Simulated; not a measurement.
# NaCl (model cell, started as zinc blende): from the cell to its phonons, part 2 of 3

Aim: the vibrations of NaCl (model cell, started as zinc blende), their spectra, and whether the structure is stable.

DFT PBE, scalar-relativistic, plane waves, PAW; PAW set soft_1.

So far. Step 3 (Tight relaxation): The forces vanish by symmetry and the pressure is 0.000 GPa, within the tolerances set. The cell now holds 30.58 Å³/atom. The relaxed cell has a = 6.254 Å (conventional setting).

The structure was built from a prototype and need not be the compound's stable phase.

## Step 4: Zone-centre response

The zone centre comes first: it holds the modes that light can see, as far as symmetry allows. The response to a homogeneous field gives the Born charges and the dielectric tensor, and its change with displacement the Raman tensors.

The input, input.yaml:

```yaml
crystal:
  lattice:
    - [0.0, 3.1271925821, 3.1271925821]
    - [3.1271925821, 0.0, 3.1271925821]
    - [3.1271925821, 3.1271925821, 0.0]
  atoms:
    - { symbol: Na, position: [0.0, 0.0, 0.0] }
    - { symbol: Cl, position: [0.25, 0.25, 0.25] }
kpoints:
  mp_grid: { grid: [8, 8, 8] }
hamiltonian:
  xc: pbe
  pseudopotentials: { kind: paw, paw: { folder: soft_1 } }
scf:
  occupations: { method: fixed }
output:
  eigenvalues: true
phonons:
  method: dfpt
  dielectric: true
  rigid_motions: translations
  raman: true
```

On the command line:

```console
$ dft run input.yaml --threads 4 --pin off --max-ram 10240MiB --backend cpu --events-out ev --progress --plain --runs-dir out
```

Numbers of over 12 decimals in the logs are rounded to 6 here.

Log:

```text
[...]
Crystal: 2 atoms, lattice volume = 61.164 Å³
Basis set: ecut = 420 eV, 1243 PW (Γ), exchange–correlation on 60×60×60 points (8 copies of the dense FFT grid, shifted against one another)
Bands: 12, of which v1, the nominal top of the filled ones, is band 8 counted from 1 (7 counted from 0)
Symmetry: 24 space group operations
k-points: 95 of 512 (irreducible under 4 space group operations, time reversal used)
[...]
SCF iter   1: F=—  HF=-2570.402735 eV  |F-HF|=—  |Δ(HF+E_count)|=         —  Δρ=6.34e-2  dr2=1.98e0  ethr=3.10e-3  ⟨swp⟩=4.9  Hψ=6611  notcnv=0  defer=175
[...]
SCF iter   8: F=-2569.421845 eV  HF=-2569.421845 eV  |F-HF|=2.96e-11  |Δ(HF+E_count)|=  1.88e-10  Δρ=3.68e-7  dr2=3.54e-11  ethr=1.00e-12  ⟨swp⟩=9.0  Hψ=9308  notcnv=0
SCF 1 converged in 8 iterations: F = -2569.421845 eV  dr2 = 3.54e-11
[...]
DFPT response loops at Γ: preconditioner auto → none (the input reference at scf.mixing.eps_inf says where Resta's filter doesn't serve); β = 0.50; Broyden in place of MSR1
── the response to a field inside a basis, on 8×8×8 k-points: an SCF that follows is theirs, and a resumed run solves both again ──
Bands: 9, of which v1, the nominal top of the filled ones, is band 8 counted from 1 (7 counted from 0)
k-points: 60 of 512 (irreducible under 6 space group operations, time reversal used)
[...]
Eigensolver: Dense (60 Hₖ)
SCF iter   1: F=—  HF=-2569.420402 eV  |F-HF|=—  |Δ(HF+E_count)|=         —  Δρ=7.50e-5  dr2=4.90e-7  ethr=1.00e-1
[...]
SCF iter   5: F=-2569.420403 eV  HF=-2569.420403 eV  |F-HF|=5.46e-12  |Δ(HF+E_count)|=  6.91e-11  Δρ=1.35e-7  dr2=8.49e-12  ethr=1.79e-12
SCF 1 converged in 5 iterations: F = -2569.420403 eV  dr2 = 8.49e-12
[...]
SCF converged after 8 iterations
Free energy (F): -2569.421845 eV
[...]
Internal energy: -2569.421845 eV  (E = F + TS)
E sigma→0 (E₀):  -2569.421845 eV
Fermi energy:    -1.241864 eV
[...]
--- Band table (eV; the first three rows and the last of 95) ---
  k-point 0: bands = [... 4 lower, -13.3188, -1.2419, -1.2419, -1.2419, 3.6083, 9.7896, 9.7896, 9.7896]
  k-point 1: bands = [... 4 lower, -13.3005, -1.4235, -1.2552, -1.2552, 3.9544, 9.4076, 9.8850, 9.8850]
  k-point 2: bands = [... 4 lower, -13.2560, -1.7998, -1.2870, -1.2870, 4.7822, 8.6506, 9.7640, 9.7640]
  k-point 94: bands = [... 4 lower, -13.1514, -1.8845, -1.8254, -1.5678, 6.5494, 8.2309, 8.5535, 9.1930]
--- Phonons (Γ-DFPT): 2 representative perturbations + reference, on 95 of 512 k-points (Σ response iterations 6) ---
  k mesh reduced under 4 symmetry operations, with k and −k counted as one. Each operation leaves every solved perturbation unchanged. A smaller set is not considered because the run solves the response to a homogeneous field
  ASR residual: 8.407e-4 → 0.000e0 eV/Å²; symmetrization residual: 1.133e-7 eV/Å²
  ASR residual per site (eV/Å²): 8.41e-4 2.47e-4
  Γ frequencies (cm⁻¹): 0.00 0.00 0.00 184.65 184.65 184.65
  ε∞ (high-frequency dielectric tensor):
        2.074232     0.000000    -0.000000
       -0.000000     2.074232     0.000000
        0.000000     0.000000     2.074232
  ε⁰ (static dielectric tensor: ions relaxed, cell fixed):
        3.803834    -0.000000     0.000000
       -0.000000     3.803834     0.000000
        0.000000     0.000000     3.803834
  ε⁰ − ε∞ (ionic part):
        1.729602    -0.000000     0.000000
       -0.000000     1.729602     0.000000
        0.000000     0.000000     1.729602
  softest optical mode at Γ: 184.65 cm⁻¹; the repairs (sum rule, projections) moved no ω² at Γ by more than (3.15 cm⁻¹)²
  Born effective charges Z* (e; rows j = field, columns β = displacement):
    site 0:
         1.01107   -0.00000    0.00000
         0.00000    1.01107   -0.00000
         0.00000   -0.00000    1.01107
    site 1:
        -1.01107    0.00000   -0.00000
         0.00000   -1.01107    0.00000
        -0.00000    0.00000   -1.01107
  Z* charge neutrality: 4.097e-5 e pre-enforcement
  k-mesh period / interband length: 35.4 Å / 1.14 Å = 30.92 at k = (0.0000, 0.0000, 0.0000), direct gap 4.850 eV — 14 or more, which is no proof of convergence
  Raman tensors (in the event stream and the table raman_tensors.tsv): an entry may err by 4.4e-3 Å², one of the second-order susceptibility by 4.3e-3 pm/V (basis, points and sum rule); their sum over the sites missed zero by 2.329e-4 Å² ahead of its enforcement
  optical modes at Γ without the LO–TO term, one row a degenerate level:
      ω (cm⁻¹)  modes    IR ((D/Å)²/amu)  static Raman (Å⁴/amu)  depolarisation
        184.65      3             5.0734                 0.0996           0.750
  optical modes at Γ + LO–TO along q̂ = [1.0000, 0.0000, 0.0000]:
      ω (cm⁻¹)  modes    IR ((D/Å)²/amu)  static Raman (Å⁴/amu)  depolarisation
        184.65      2             3.3823                 0.0664           0.750
        250.05      1             1.6911                 0.0428           0.750
  optical modes at Γ + LO–TO along q̂ = [0.0000, 1.0000, 0.0000]:
      ω (cm⁻¹)  modes    IR ((D/Å)²/amu)  static Raman (Å⁴/amu)  depolarisation
        184.65      2             3.3823                 0.0664           0.750
        250.05      1             1.6911                 0.0428           0.750
  optical modes at Γ + LO–TO along q̂ = [0.0000, 0.0000, 1.0000]:
      ω (cm⁻¹)  modes    IR ((D/Å)²/amu)  static Raman (Å⁴/amu)  depolarisation
        184.65      2             3.3823                 0.0664           0.750
        250.05      1             1.6911                 0.0428           0.750
```

Run time: 32 s. Hardware: 4 threads of Intel Xeon Platinum 8488C (Sapphire Rapids), shared host; peak memory 0.81 GiB.

Numbers from this step:

| Quantity | Value |
| --- | --- |
| sum-rule residual before enforcement | 8.41e-4 eV/Å² |
| miss of the charge sum rule | 4.10e-5 e |
| point group | -43m |
| highest optical mode at the zone centre (no LO-TO term) | 184.7 cm⁻¹ |
| lowest optical zone-centre mode | 184.7 cm⁻¹ |
| mean high-frequency dielectric constant | 2.074 |
| largest Born charge (third of the trace) | 1.011 e |
| mean static dielectric constant | 3.804 |
| top of the zone-centre spectrum with the field | 250.1 cm⁻¹ |

Without the LO-TO term. Patterns of degenerate modes are one choice out of their space. The modes at Γ (shares of kinetic energy by element, %):

```
mode  frequency (cm⁻¹)  symmetry  Na %  Cl %
   1               0.0  acoustic    39    61
   2               0.0  acoustic    39    61
   3               0.0  acoustic    39    61
   4             184.7        T2    61    39
   5             184.7        T2    61    39
   6             184.7        T2    61    39
```

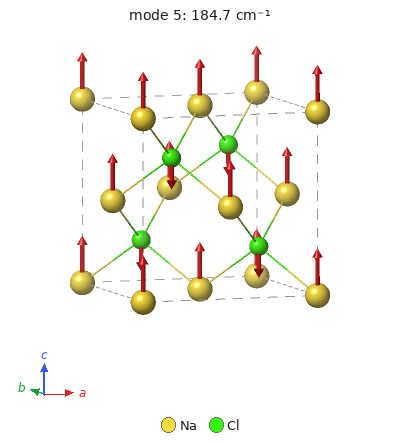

Displacement patterns of mode 5 at Γ; arrows are exaggerated. Bonds to atoms that aren't drawn are left out. Some periodic images of atoms are drawn too.

Optical modes at the zone centre, without and with the macroscopic field of the longitudinal modes; each column is sorted by frequency, so a row need not hold one and the same mode. Modes with and without the field, by row:

```
rank among optical modes  no field (cm⁻¹)  q along (1, 0, 0) (cm⁻¹)
                       1            184.7                     184.7
                       2            184.7                     184.7
                       3            184.7                     250.1
```

Born charge (rows field, columns displacement) (e), principal values of the symmetric part by kind of site:

```
atom  atoms with these values    low  middle   high   mean
 Na1                        1   1.01    1.01   1.01   1.01
 Cl2                        1  -1.01   -1.01  -1.01  -1.01
```

In full for Na1:

```
1.01 0.00 0.00
0.00 1.01 0.00
0.00 0.00 1.01
```

High-frequency dielectric tensor:

```
2.07 0.00 0.00
0.00 2.07 0.00
0.00 0.00 2.07
```

Static dielectric tensor (ions relaxed, fixed cell):

```
3.80 0.00 0.00
0.00 3.80 0.00
0.00 0.00 3.80
```

Transverse modes. Infrared lines, with heights relative to the strongest:

```
position (cm⁻¹)  label  relative intensity
            185     T2                 100
```

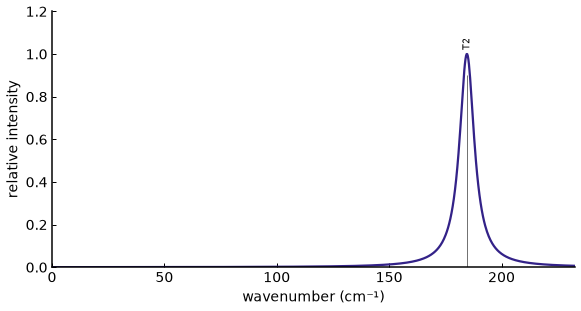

The infrared spectrum, broadened with Lorentzians of width 8 cm⁻¹; bars mark the lines.

Activity x (w_L - w)^4 (n + 1)/w, 532 nm, 300 K; modes without the macroscopic field alone. Lines of the Raman spectrum (strongest = 100):

```
position (cm⁻¹)  label  relative intensity
            185     T2                 100
```

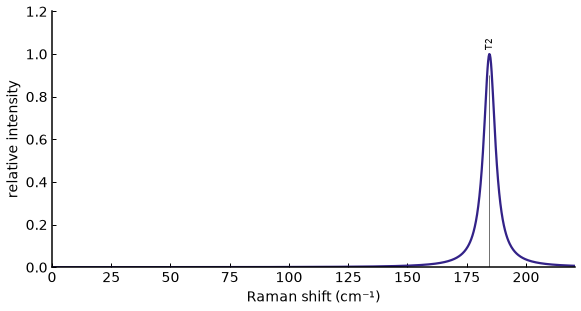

The Raman spectrum, broadened with Lorentzians of width 6 cm⁻¹; bars mark the lines.

Static second-order susceptibility (pm/V), twice the coefficient d of second-harmonic generation. Second order susceptibility, by row:

```
field along  xx  yy  zz    yz    xz    xy
          x   0   0   0  0.14     0     0
          y   0   0   0     0  0.14     0
          z   0   0   0     0     0  0.14
```

Before it was imposed, the acoustic sum rule was missed by 8.4e-4 eV/Å² and the charge sum rule by 4.1e-5 e. Small misses are needed for a sound result but don't prove that mesh and cutoff are converged. The lowest optical mode is real, 185 cm⁻¹.

[end of part 2 of 3]

[Logs are printed without paths, hosts, clocks, repeated set-up lines and the standing remarks that a program may print on its own settings, such as how far it seeks lower states.]

[Hosts, paths, dates, database ids (printed as entryN), source tags and the programs' standing remarks are cut or masked in the printed files.]
